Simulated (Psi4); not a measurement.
**BH2Cl: excited-state calculation**

The run: excited-state calculation of BH2Cl, SMILES BCl. Method and program: TDDFT (wB97X)/cc-pVDZ, RKS (Psi4 1.11).

The geometry comes from this level: PBE0-D4/def2-TZVP.

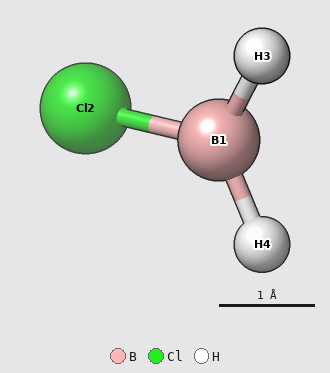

Figure 1. The input geometry (ball-and-stick view, seen at an oblique angle; atoms are numbered from 1 in the order of the input). Bond lengths as drawn: B–Cl 1.73 Å and B–H 1.19 Å.

The input (bclh2.py):
```python
import psi4

psi4.set_memory('1600 MB')
psi4.set_num_threads(1)
psi4.core.set_output_file('bclh2.out', False)

mol = psi4.geometry("""
0 1
B     -0.116700     0.021700    -0.075300
Cl     1.365000    -0.395300     0.721200
H     -1.106200    -0.559500     0.240400
H     -0.086600     0.872800    -0.906600
symmetry c1
""")

psi4.set_options({
    'basis': 'cc-pVDZ',
    'puream': True,
    'scf_type': 'pk',
    'dft_radial_points': 99,
    'dft_spherical_points': 590,
    'save_jk': True,
})

from psi4.driver.procrouting.response.scf_response import tdscf_excitations
result, w = psi4.energy('wb97x', molecule=mol, return_wfn=True)
states = tdscf_excitations(w, states=1, tda=False)
for k, s in enumerate(states, 1):
    print(f"root {k}: {s['EXCITATION ENERGY'] * 27.211386:.4f} eV  f = {s['OSCILLATOR STRENGTH (LEN)']:.4f}  {s['SYMMETRY']}")
print('E =', round(result, 9))
```

Run as:
```bash
python bclh2.py
```

Output:
```
=> Loading Basis Set <=

    Name: CC-PVDZ
    Role: ORBITAL
    Keyword: BASIS

         ---------------------------------------------------------
                                   SCF
                              RKS Reference
                        1 Threads,   1525 MiB Core
         ---------------------------------------------------------

  ==> Geometry <==

    Molecular point group: c1
    Full point group: C1

    Geometry (in Angstrom), charge = 0, multiplicity = 1:

       Center              X                  Y                   Z               Mass
    ------------   -----------------  -----------------  -----------------  -----------------
         B           -1.059437533488     0.298163453928    -0.569512144441    11.009305360000
         CL           0.422262466512    -0.118836546072     0.226987855559    34.968852682000
         H           -2.048937533488    -0.283036546072    -0.253812144441     1.007825032230
         H           -1.029337533488     1.149263453928    -1.400812144441     1.007825032230

  Running in c1 symmetry.

  Rotational constants: A =      7.59155  B =      0.52730  C =      0.49305 [cm^-1]
  Rotational constants: A = 227588.80103  B =  15807.98985  C =  14781.30193 [MHz]
  Nuclear repulsion =   37.783015982108225

  Charge       = 0
  Multiplicity = 1
  Electrons    = 24
  Nalpha       = 12
  Nbeta        = 12

  ==> Algorithm <==

  SCF Algorithm Type is PK.
  DIIS enabled.
  MOM disabled.
  Fractional occupation disabled.
  Guess Type is SAD.
  Energy threshold   = 1.00e-06
  Density threshold  = 1.00e-06
  Integral threshold = 1.00e-12

  ==> Primary Basis <==

  Basis Set: CC-PVDZ
    Blend: CC-PVDZ
    Number of shells: 20
    Number of basis functions: 42
    Number of Cartesian functions: 44
    Spherical Harmonics?: true
    Max angular momentum: 2

  ==> DFT Potential <==

   => LibXC <=

    Version 7.1.2

   => Composite Functional: WB97X <=

    wB97X Hyb-GGA Exchange-Correlation Functional

    Deriv               =              1
    GGA                 =           TRUE
    Meta                =          FALSE

    Exchange Hybrid     =           TRUE
    MP2 Hybrid          =          FALSE

   => Exchange-Correlation Functionals <=

    1.0000   wB97X range-separated functional

   => Exact (HF) Exchange <=

    0.8423            HF,LR [omega = 0.3000]
    0.1577               HF

   => LibXC Density Thresholds  <==

    XC_HYB_GGA_XC_WB97X:  1.00E-14

   => Molecular Quadrature <=

    Radial Scheme          =       TREUTLER
    Pruning Scheme         =           NONE
    Nuclear Scheme         =       TREUTLER

    Blocking Scheme        =         OCTREE
    BS radius alpha        =              1
    Pruning alpha          =              1
    Radial Points          =             99
    Spherical Points       =            590
    Total Points           =         221681
    Total Blocks           =           1673
    Max Points             =            256
    Max Functions          =             42
    Weights Tolerance      =       1.00E-15

  ==> Integral Setup <==

  Using in-core PK algorithm.
   Calculation information:
      Number of atoms:                   4
      Number of AO shells:              20
      Number of primitives:             82
      Number of atomic orbitals:        44
      Number of basis functions:        42

      Integral cutoff                 1.00e-12
      Number of threads:                 1

  Performing in-core PK
  Using 1224468 doubles for integral storage.
  We computed 22155 shell quartets total.
  Whereas there are 22155 unique shell quartets.

  Computing range-separated integrals for PK
  We computed 22155 wK shell quartets total.
  Whereas there are 22155 wK unique shell quartets.

  ==> DiskJK: Disk-Based J/K Matrices <==

    J tasked:                  Yes
    K tasked:                  Yes
    wK tasked:                 Yes
    Omega:               3.000E-01
    Memory [MiB]:              877
    Schwarz Cutoff:          1E-12

  Cached 100.0% of DFT collocation blocks in 0.261 [GiB].

  Minimum eigenvalue in the overlap matrix is 1.5071906008E-02.
  Reciprocal condition number of the overlap matrix is 3.8606692047E-03.
    Using symmetric orthogonalization.

  ==> Pre-Iterations <==

  SCF Guess: Superposition of Atomic Densities via on-the-fly atomic UHF (no occupation information).

   -------------------------
    Irrep   Nso     Nmo
   -------------------------
     A         42      42
   -------------------------
    Total      42      42
   -------------------------

  ==> Iterations <==

                        Total Energy        Delta E     RMS |[F,P]|

   @RKS iter SAD:  -485.79675599533675   -4.85797e+02   0.00000e+00
   @RKS iter   1:  -486.25150183493855   -4.54746e-01   2.50480e-03 ADIIS/DIIS
   @RKS iter   2:  -486.25868802696840   -7.18619e-03   7.21943e-04 ADIIS/DIIS
   @RKS iter   3:  -486.25928634396234   -5.98317e-04   1.87906e-04 ADIIS/DIIS
   @RKS iter   4:  -486.25935528473610   -6.89408e-05   4.26081e-05 DIIS
   @RKS iter   5:  -486.25936209102844   -6.80629e-06   1.22408e-05 DIIS
   @RKS iter   6:  -486.25936262950574   -5.38477e-07   3.86095e-06 DIIS
   @RKS iter   7:  -486.25936266837385   -3.88681e-08   1.52597e-06 DIIS
   @RKS iter   8:  -486.25936267254349   -4.16964e-09   1.33972e-07 DIIS
  Energy and wave function converged.

  ==> Post-Iterations <==

   Electrons on quadrature grid:
      Ntotal   =   23.9999998755 ; deviation = -1.245e-07

    Orbital Energies [Eh]
    ---------------------

    Doubly Occupied:

       1A   -101.519234     2A     -9.558230     3A     -7.316970
       4A     -7.312741     5A     -7.309381     6A     -6.913960
       7A     -0.976733     8A     -0.639933     9A     -0.517807
      10A     -0.504228    11A     -0.460876    12A     -0.404061

    Virtual:

      13A      0.023923    14A      0.182137    15A      0.210155
      16A      0.270851    17A      0.342558    18A      0.345336
      19A      0.397483    20A      0.408707    21A      0.577412
      22A      0.591273    23A      0.637945    24A      0.692648
      25A      0.700055    26A      0.711716    27A      0.788932
      28A      0.807587    29A      0.873035    30A      0.947066
      31A      0.973113    32A      1.094144    33A      1.177805
      34A      1.249264    35A      1.270088    36A      1.438518
      37A      1.669523    38A      1.809407    39A      1.877705
      40A      2.081208    41A      2.388567    42A      2.394319

    Final Occupation by Irrep:
              A
    DOCC [    12 ]
    NA   [    12 ]
    NB   [    12 ]

  @RKS Final Energy:  -486.25936267254349

   => Energetics <=

    Nuclear Repulsion Energy =             37.7830159821082248
    One-Electron Energy =                -744.4214623888707365
    Two-Electron Energy =                 245.1428391942806968
    DFT Exchange-Correlation Energy =     -24.7637554600615957
    Empirical Dispersion Energy =           0.0000000000000000
    VV10 Nonlocal Energy =                  0.0000000000000000
    Total Energy =                       -486.2593626725434888

Computation Completed

Properties will be evaluated at   0.000000,   0.000000,   0.000000 [a0]

Properties computed using the SCF density matrix

 Multipole Moments:

 ------------------------------------------------------------------------------------
     Multipole            Electronic (a.u.)      Nuclear  (a.u.)        Total (a.u.)
 ------------------------------------------------------------------------------------

 L = 1.  Multiply by 2.5417464519 to convert [e a0] to [Debye]
 Dipole X            :          2.0338934           -2.2620037           -0.2281103
 Dipole Y            :         -0.5722638            0.6365030            0.0642392
 Dipole Z            :          1.0931642           -1.2158337           -0.1226695
 Magnitude           :                                                    0.2668497

 ------------------------------------------------------------------------------------

	total time  =         12 seconds =       0.20 minutes

******************************************************************************************
**********                               WARNING                                **********
**********       The names of excited state variables changed between 1.5       **********
**********     and 1.6. For a quick solution, remove the symmetry specifier     **********
**********   from the variable name. For full details, see 'Notes on Psivars'   **********
**********                        in the documentation.                         **********
******************************************************************************************

         ---------------------------------------------------------
                         TDSCF excitation energies
         ---------------------------------------------------------

  ==> Options <==

     Residual threshold  : 1.0000e-04
     Initial guess       : denominators
     Reference           : RHF
     Solver type         : RPA (Hamiltonian)

  ==> Requested Excitations <==

      1 singlet states with A symmetry

  ==> Seeking the lowest 1 singlet states with A symmetry

                        Generalized Hamiltonian Solver

  ==> Options <==

    Max number of iterations        = 60
    Eigenvector tolerance           = 1.0000e-04
    Max number of expansion vectors = 200

  => Iterations <=
                              Max[D[value]]     Max[|R|]   # vectors
  HamiltonianSolver iter   1:   1.97612e-01  9.55169e-02      4
  HamiltonianSolver iter   2:   3.37388e-03  1.03526e-02      6
  HamiltonianSolver iter   3:   3.60428e-05  1.08422e-03      8
  HamiltonianSolver iter   4:   2.30092e-07  1.39723e-04     10
  HamiltonianSolver iter   5:   1.84105e-09  2.10057e-05     12      Converged

******************************************************************************************
**********                               WARNING                                **********
**********  Length-gauge rotatory strengths are **NOT** gauge-origin invariant  **********
******************************************************************************************

                                    Excitation Energy         Total Energy        Oscillator Strength             Rotatory Strength
     #   Sym: GS->ES (Trans)        au              eV              au          au (length)    au (velocity)    au (length)    au (velocity)
    ---- -------------------- --------------- --------------- --------------- --------------- --------------- --------------- ---------------
     1        A->A (1 A)       0.19420         5.28451        -486.06516       0.0000          0.0000         -0.0000         -0.0000

Contributing excitations and de-excitations
Only contributions with abs(coeff) > 1.00e-01 will be printed:

Excited State    1 (1 A):   0.19420 au   234.62 nm f = 0.0000
  Sums of squares: Xssq =  1.000650e+00; Yssq =  6.504628e-04; Xssq - Yssq =  1.000000e+00
      9a  ->  13a     0.120014 ( 1.440%)
     12a  ->  13a     0.989931 (97.996%)

******************************************************************************************
**********                               WARNING                                **********
**********       The names of excited state variables changed between 1.5       **********
**********     and 1.6. For a quick solution, remove the symmetry specifier     **********
**********   from the variable name. For full details, see 'Notes on Psivars'   **********
**********                        in the documentation.                         **********
******************************************************************************************
```

Standard output:
```
root 1: 5.2845 eV  f = 0.0000  A
E = -486.259362673
```

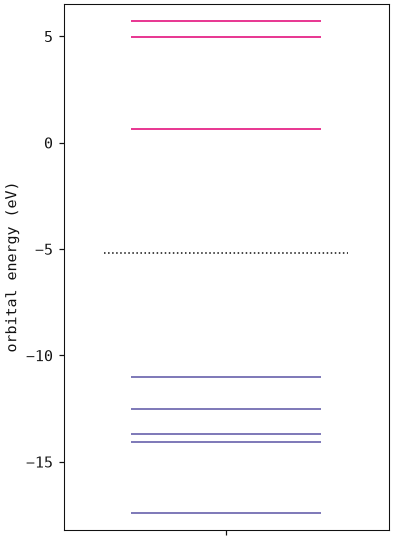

Figure 2. Orbital energies near the frontier; the dotted line parts filled from empty levels, and levels within 0.02 eV of each other stand side by side. Highest filled −11.00 eV, lowest empty 0.65 eV, 11.65 eV apart.

Results in brief:

| quantity | value |
| --- | --- |
| outcome | converged |
| total energy | −486.259363 hartree |
| basis functions | 42 |
| HOMO | −11.00 eV |
| LUMO | 0.65 eV |
| dipole moment | 0.68 D |
| lowest excitation | 5.28 eV |
| hardware | 1 thread of Intel Xeon @ 2.50GHz (Skylake/Cascade Lake), 189 GiB of memory available, shared host |
| wall time | 25 s |
| peak memory | 0.57 GiB |
